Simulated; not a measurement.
Run report: GaN, single-point calculation

- system: GaN (Fm-3m, 2 atoms in the cell)
- method: DFT, r2SCAN, plane waves, PAW, no spin polarisation

The structure was built on a prototype by a generator. The geometry comes from this level: r2SCAN. It belongs to a series of runs on one base structure; here: drawn settings.

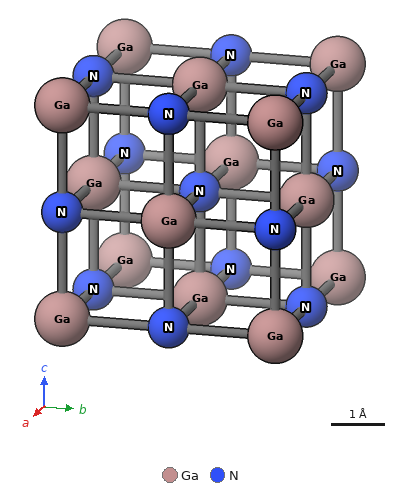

**Figure 1.** The structure (ball-and-stick view of the cell 4 times as large as that of the calculation, set on its symmetry axes, seen slightly off an axis). An atom can appear more than once, as a periodic image.

Input
```yaml
crystal:
  lattice:
    - [0.0, 2.108515235, 2.108515235]
    - [2.108515235, 0.0, 2.108515235]
    - [2.108515235, 2.108515235, 0.0]
  atoms:
    - { symbol: Ga, position: [0.0, 0.0, 0.0] }
    - { symbol: "N", position: [0.5, 0.5, 0.5] }
kpoints:
  mp_grid: { grid: [10, 10, 10] }
hamiltonian:
  xc: r2scan
scf:
  occupations: { method: fixed }
output:
  optics:
    e_range: [0, 10]
    de: 0.2
    sigma: 0.03
    scissors: 0.6
    scheme: gaussian
    bands: { spectra_wanted_up_to: 10 }
```

Run on 4 threads of Arm Neoverse V2, 24 GiB of memory available, shared host.

Command:
```bash
dft run input.yaml --threads 4 --pin off --max-ram 3686MiB --backend cpu --events-out ev --progress --plain --runs-dir out
```

What the program printed
```
Engine: dft, aarch64-unknown-linux-gnu
Pseudopotentials: kind: paw
Pseudopotential: Ga, paw, valence charge 13, recommended cutoff 500 eV (meta_gga), Ga.paw
Pseudopotential: N, paw, valence charge 5, recommended cutoff 500 eV (meta_gga), N.paw
Functional definition: r2SCAN
  parameter k0 = 0.174
  parameter k1 = 0.065
  parameter a1 = 4.9479
  exchange = r2scan_x(k0 = k0, k1 = k1, a1 = a1)
  correlation = r2scan_c
Crystal: 2 atoms, lattice volume = 18.748 Å³
Basis set: ecut = 500 eV, 531 PW (Γ), exchange–correlation on 96×96×96 points (64 copies of the dense FFT grid, shifted against one another)
Bands: 13, of which v1, the nominal top of the filled ones, is band 9 counted from 1 (8 counted from 0)
Symmetry: 48 space group operations
Space group: Fm-3m (ITA 225), of the structure as read, at distance tolerance 2.7e-5 Å
k-points: 47 of 1000
Non-local potential: Ga, projectors of the file, l = 0: 2, l = 1: 2, l = 2: 3, l = 3: 1
Non-local potential: N, projectors of the file, l = 0: 2, l = 1: 2, l = 2: 1
PAW form: soft (Blöchl's): semilocal exchange-correlation on the pseudo side does not see the compensation charge
PAW frozen core: Ga, regenerated for the run's functional (the file was generated under x = pbe(κ = 0.804, μ = 0.2195149727645171), c = pbe(β = 0.06672455060314922))
PAW frozen core: N, regenerated for the run's functional (the file was generated under x = pbe(κ = 0.804, μ = 0.2195149727645171), c = pbe(β = 0.06672455060314922))
PAW one-centre angular grid: Ga, 590 points (default); XC on 160 Gauss nodes
PAW one-centre angular grid: N, 302 points (default); XC on 160 Gauss nodes
Initial density: superposition of atomic densities (neutral atoms: chi_scale 0, normalization atom), corrected by the library's trained network
Initial wavefunctions: pseudopotential atomic-orbital guess
Functional: x = r2scan, c = r2scan; τ floored in thin density (d = 2e-4 eV/Å³)
SCF iter   1: F=—  HF=-4175.381601 eV  |F-HF|=—  |Δ(HF+E_count)|=         —  Δρ=1.66e-2  dr2=1.81e-2  dr2_τ=9.31e-2  ethr=1.77e-3  ⟨swp⟩=4.2  Hψ=2839  notcnv=0  defer=64
preconditioner: auto → none  [insulator: Δε(μ)=1.147 eV  Ē_g=20.646 eV  n_scr=8 (ndim 8)  ℏωp=36.4 eV  f_vac=0.000  ε∞_Penn≈4.1]
SCF iter   2: F=—  HF=-4175.437082 eV  |F-HF|=—  |Δ(HF+E_count)|=   5.55e-2  Δρ=6.88e-3  dr2=4.74e-3  dr2_τ=8.86e-5  ethr=1.00e-4  ⟨swp⟩=2.3  Hψ=1539  notcnv=0  defer=88
SCF iter   3: F=—  HF=-4175.437451 eV  |F-HF|=—  |Δ(HF+E_count)|=   3.68e-4  Δρ=4.10e-3  dr2=1.13e-3  dr2_τ=1.22e-4  ethr=2.63e-5  ⟨swp⟩=2.4  Hψ=1064  notcnv=0  defer=89
SCF iter   4: F=—  HF=-4175.437426 eV  |F-HF|=—  |Δ(HF+E_count)|=   2.51e-5  Δρ=1.00e-3  dr2=1.45e-4  dr2_τ=4.04e-5  ethr=6.30e-6  ⟨swp⟩=2.7  Hψ=1055  notcnv=0  defer=89
SCF iter   5: F=—  HF=-4175.437402 eV  |F-HF|=—  |Δ(HF+E_count)|=   2.37e-5  Δρ=1.74e-4  dr2=5.54e-6  dr2_τ=3.56e-7  ethr=8.06e-7  ⟨swp⟩=2.1  Hψ=862  notcnv=0  defer=51
SCF iter   6: F=—  HF=-4175.437404 eV  |F-HF|=—  |Δ(HF+E_count)|=   2.49e-6  Δρ=1.09e-4  dr2=2.22e-6  dr2_τ=1.55e-7  ethr=3.08e-8  ⟨swp⟩=2.0  Hψ=1016  notcnv=0
SCF iter   7: F=—  HF=-4175.437404 eV  |F-HF|=—  |Δ(HF+E_count)|=   6.10e-7  Δρ=5.38e-5  dr2=5.53e-7  dr2_τ=6.58e-9  ethr=1.23e-8  ⟨swp⟩=1.0  Hψ=614  notcnv=0
SCF iter   8: F=—  HF=-4175.437404 eV  |F-HF|=—  |Δ(HF+E_count)|=   1.15e-7  Δρ=1.27e-5  dr2=3.15e-8  dr2_τ=3.17e-10  ethr=3.07e-9  ⟨swp⟩=2.0  Hψ=704  notcnv=0
SCF iter   9: F=—  HF=-4175.437404 eV  |F-HF|=—  |Δ(HF+E_count)|=   6.59e-9  Δρ=1.72e-6  dr2=5.93e-10  dr2_τ=8.30e-12  ethr=1.75e-10  ⟨swp⟩=2.1  Hψ=745  notcnv=0
SCF iter  10: F=-4175.437404 eV  HF=-4175.437404 eV  |F-HF|=9.09e-13  |Δ(HF+E_count)|=  6.82e-11  Δρ=7.03e-8  dr2=8.62e-13  dr2_τ=1.04e-14  ethr=1.00e-12  ⟨swp⟩=3.0  Hψ=2505  notcnv=0
SCF 1 converged in 10 iterations: F = -4175.437404 eV  dr2 = 8.62e-13
  greatest PAW one-centre occupation: 0.996 electrons in one spin orbital (limit 2), on the Ga atom at site 0 (counted from 0), in its partial waves of l = 2
```

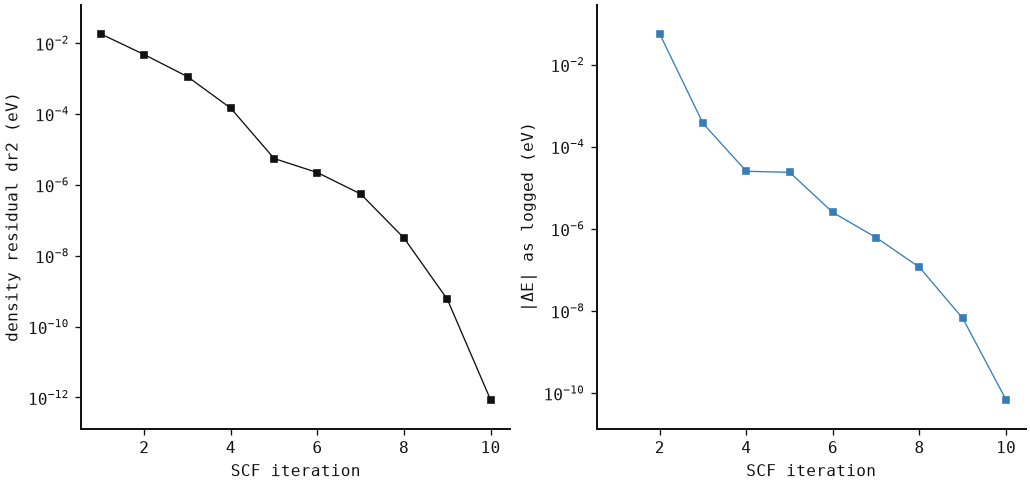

**Figure 2.** Convergence of the self-consistent field: density residual dr2 and size of the energy change against the SCF iteration. The residual falls at every step.

```
NSCF: frozen V_eff on 47 k-points
Optics k sum: 0 of 47 k-points
Optics k sum: 3 of 47 k-points
Optics k sum: 5 of 47 k-points
Optics k sum: 8 of 47 k-points
Optics k sum: 10 of 47 k-points
Optics k sum: 12 of 47 k-points
Optics k sum: 15 of 47 k-points
Optics k sum: 17 of 47 k-points
Optics k sum: 19 of 47 k-points
Optics k sum: 22 of 47 k-points
Optics k sum: 24 of 47 k-points
Optics k sum: 26 of 47 k-points
Optics k sum: 29 of 47 k-points
Optics k sum: 31 of 47 k-points
Optics k sum: 33 of 47 k-points
Optics k sum: 36 of 47 k-points
Optics k sum: 38 of 47 k-points
Optics k sum: 40 of 47 k-points
Optics k sum: 43 of 47 k-points
Optics k sum: 45 of 47 k-points
Optics k sum: 47 of 47 k-points
Optics k sum: 0 of 47 k-points
Optics k sum: 3 of 47 k-points
Optics k sum: 5 of 47 k-points
Optics k sum: 8 of 47 k-points
Optics k sum: 10 of 47 k-points
Optics k sum: 12 of 47 k-points
Optics k sum: 15 of 47 k-points
Optics k sum: 17 of 47 k-points
Optics k sum: 19 of 47 k-points
Optics k sum: 22 of 47 k-points
Optics k sum: 24 of 47 k-points
Optics k sum: 26 of 47 k-points
Optics k sum: 29 of 47 k-points
Optics k sum: 31 of 47 k-points
Optics k sum: 33 of 47 k-points
Optics k sum: 36 of 47 k-points
Optics k sum: 38 of 47 k-points
Optics k sum: 40 of 47 k-points
Optics k sum: 43 of 47 k-points
Optics k sum: 45 of 47 k-points
Optics k sum: 47 of 47 k-points
NSCF: frozen V_eff on 1 k-points
NSCF: frozen V_eff on 1 k-points
output.optics: what the bands over the 15 summed would add to eps1, eps2 and the energy-loss function is held between a lower and an upper bound (7 Lanczos steps). eps1, eps2 and their loss function (loss_summed_bands) are given on every row as the summed bands alone make them. Along an axis, on a row where the two bounds hold the loss function to about 1 % of the greater of itself and 0.5 % of |1/eps|, its cell (loss_completed) is given, with the completed eps1 and eps2 that it is formed of (a cell that is left empty reads nan in the table and null in the record). The two bounds hold it so along every axis on all 51 rows up to 10.000 eV. The run works to bound the rows up to 10.000 eV and no higher ones: a peak of the loss function over that energy may be left empty with no warning. To have the run work for it, set output.optics.bands.spectra_wanted_up_to to a higher energy. perfect_screening_sum, loss_f_sum_n_eff and, beside carriers, perfect_screening_limit are those of loss_summed_bands: over the bounded function the two sums would run over rows that are not all bounded, and lack what the bands left out lay past the top of the energy grid. Bounded is said of the bands left out alone, which are those that the basis at basis.ecutwfc holds: it says nothing of that cutoff, of the k-point mesh, of what the sum inside its cells errs by (eps2_relative_error), of the factors of all_electron_strengths, nor of how far the SCF is converged. The bands left out are taken at the k-points, and what their mean over the points' cells stands off that by is in neither bound: the run's estimate of it, which the test of a row counts in, is 0.06 % of |eps| at the most among the values given; where the mean stood off by over 0.5 % the points' spread read 0.1 to 3 times that
SCF converged after 10 iterations
Free energy (F): -4175.437404 eV
Harris-Foulkes:  -4175.437404 eV  (|F-HF|=9.09e-13)
Internal energy: -4175.437404 eV  (E = F + TS)
E sigma→0 (E₀):  -4175.437404 eV
Fermi energy:    13.029549 eV
--- Per-component energies (eV) ---
  E_band       = 38.698363
  E_kinetic    = 248.507368
  E_local      = -1664.615384  (includes V_loc(G=0)·N_el)
  E_nonlocal   = 479.643432
  E_hartree    = 785.207459
  E_xc         = -121.590160
  E_vxc        = -143.119733  (∫ρ·V_xc dr)
  E_paw        = -2141.440572  (= ΣΔE_a)
  E_vpaw       = -459.691924  (= ΣTr[D̂ρ^β])
  E_aug_tail   = -0.000015  (compensation charges beyond the density's cutoff)
  E_vtau       = 7.559715  (kinetic-family band-sum trace: ∫τ·v_τ [+ j·A + Jᵃ·Aᵃ] dr)
  E_ewald      = -1760.466897
  E_core_change = -0.682634  (= ΣΔE_core)
  E_smearing   = -0.000000  (= −TS)
  E_closure    = 0.000000  (closes the sum)
  Σ components = -4175.437404   (vs F -4175.437404, Δ=0.00e0)
--- Band table (eV; the first three rows and the last of 47) ---
  k-point 0: bands = ["-5.0725", "-1.4399", "-1.4399", "-1.4399", "-1.3594", "-1.3594", "12.5379", "12.5379", "12.5379", "15.9152", "28.4492", "28.4492", "28.4492"]
  k-point 1: bands = ["-4.8758", "-1.4475", "-1.4317", "-1.4317", "-1.3722", "-1.3722", "11.3645", "12.5596", "12.5596", "16.8695", "26.2023", "27.8443", "27.8443"]
  k-point 2: bands = ["-4.3072", "-1.4681", "-1.4662", "-1.4662", "-1.3493", "-1.3493", "9.2675", "12.6255", "12.6255", "18.1999", "24.1769", "26.0804", "26.0804"]
  k-point 46: bands = ["-3.1471", "-1.4949", "-1.4212", "-1.3596", "-1.1632", "1.2095", "6.9979", "8.2254", "8.5594", "18.2056", "23.6204", "24.4753", "24.9831"]
```

File optics_head.txt
```
# E[eV]	eps2_xx	eps2_yy	eps2_zz	eps2_xy	eps2_xz	eps2_yz	eps1_xx	eps1_yy	eps1_zz	eps1_xy	eps1_xz	eps1_yz	loss_summed_bands_xx	loss_summed_bands_yy	loss_summed_bands_zz	eps1_completed_xx	eps1_completed_yy	eps1_completed_zz	eps2_completed_xx	eps2_completed_yy	eps2_completed_zz	loss_completed_xx	loss_co
# format = dft-optics/6
# eps_inf(xx yy zz) = 6.682902 6.682902 6.682902
# eps_inf_bands = all
# eps_inf_summed_bands(xx yy zz) = 6.488180 6.488180 6.488180
# eps_inf_completed(xx yy zz) = 6.682902 6.682902 6.682902
# k_sum = mesh_cells
# eps2_relative_error = 0.0023
# eps_inf_relative_error = 0.0050
# f_sum_n_eff(xx yy zz) = 6.893401 6.893401 6.893401 of n_electrons = 18.000000
# f_sum_n_eff_momentum_only(xx yy zz) = 6.272014 6.272014 6.272014
# loss_f_sum_n_eff(xx yy zz) = 7.302321 7.302321 7.302321
# perfect_screening_sum(xx yy zz) = 0.845874 0.845874 0.845874
# perfect_screening_sum_on_rows(xx yy zz) = 0.847151 0.847151 0.847151
# the maxima of the summed bands' own loss function (the loss_summed_bands columns) are measured between the rows too: peak_sampling_summed_bands says what part of their heights the rows count for, and missed_extrema_summed_bands lists those of which they count for under four fifths, the half width
# peak_sampling_summed_bands_xx(least_part_sampled least_sampled_at_ev n_extrema n_missed) = 9.248468e-1 9.68734680104115 9 0
# peak_sampling_summed_bands_yy(least_part_sampled least_sampled_at_ev n_extrema n_missed) = 9.248468e-1 9.687346801041146 9 0
# peak_sampling_summed_bands_zz(least_part_sampled least_sampled_at_ev n_extrema n_missed) = 9.248468e-1 9.687346801041146 9 0
# peak_sampling_completed and missed_extrema_completed say the same of the loss function that is bounded in the bands left out (the loss_completed columns), of its maxima between two points that are bounded alone
# peak_sampling_completed_xx(least_part_sampled least_sampled_at_ev n_extrema n_missed) = 9.514106e-1 9.68019749788193 9 0
# peak_sampling_completed_yy(least_part_sampled least_sampled_at_ev n_extrema n_missed) = 9.514106e-1 9.680197497881919 9 0
# peak_sampling_completed_zz(least_part_sampled least_sampled_at_ev n_extrema n_missed) = 9.514106e-1 9.680197497881927 9 0
# n_bands = 15
# n_bands_set_by = photon_energy
# the loss_summed_bands columns' heights are not shown to be converged in n_bands (drawn for output.optics.bands)
# valid_up_to_ev = 17.791280
# least_direct_gap_ev = 3.377307e0 at k(fractional) = 0.000000 0.000000 0.000000, k_point = 0, channel = 0, bands = 8 9 (counted from 0)
# evaluated_top_ev = 46.000000
# all_electron_strengths = true
# band_completion = completed
# the eps1, eps2 and loss_summed_bands columns, and eps_inf_summed_bands or eps1_interband_at_0, are the summed bands' own on every row. eps_inf is eps_inf_completed where that is given along all three axes. loss_summed_bands is the loss function of that eps1 and eps2 (beside carriers the total's).
# response = whole
# tolerance = 0.01
# method = lanczos_chains
# lanczos_steps = 7
# chains_run = together
# ended_by = wanted_rows_settled
# boundable_up_to_ev = 17.791280
# wanted_up_to_ev = 10.000000
# the run works to bound the rows up to wanted_up_to_ev and no higher ones, so that a peak of the completed columns over that energy may read nan with no warning: a higher spectra_wanted_up_to under output.optics.bands (a deck at auto types it in the place of auto) has the run work for it too
# change_inside_cells = 0.0006 (estimated)
# the bands left out are taken at the k-points, and what their mean over the points' cells stands off that by is in neither bound: this much, as a part of |eps| at the most among the values given, which the test of a row counts in (under method = linear_solves it holds an estimate of how far a sum a
# bound_at_0(xx yy zz) = bounded bounded bounded
# rows_by_bound_xx(bounded bounds_too_wide limited_by_band_error limited_by_mesh_spread above_boundable_range not_finite) = 51 0 0 0 0 0
# rows_by_bound_yy(bounded bounds_too_wide limited_by_band_error limited_by_mesh_spread above_boundable_range not_finite) = 51 0 0 0 0 0
# rows_by_bound_zz(bounded bounds_too_wide limited_by_band_error limited_by_mesh_spread above_boundable_range not_finite) = 51 0 0 0 0 0
# bounded_ranges_ev_xx = 0.000000-10.000000
# bounded_ranges_ev_yy = 0.000000-10.000000
# bounded_ranges_ev_zz = 0.000000-10.000000
```

Key numbers

```csv
quantity,value
outcome,converged
space group (tolerance 0.01 Å),Fm-3m (225)
electrons treated,18
free energy,−4175.4374 eV
Fermi energy,13.030 eV
gap on the k-point mesh,1.20 eV
wall time,4.4 s (CPU time 15 s)
peak memory,0.59 GiB
```

Settings chosen away from the usual ones: drawn settings.
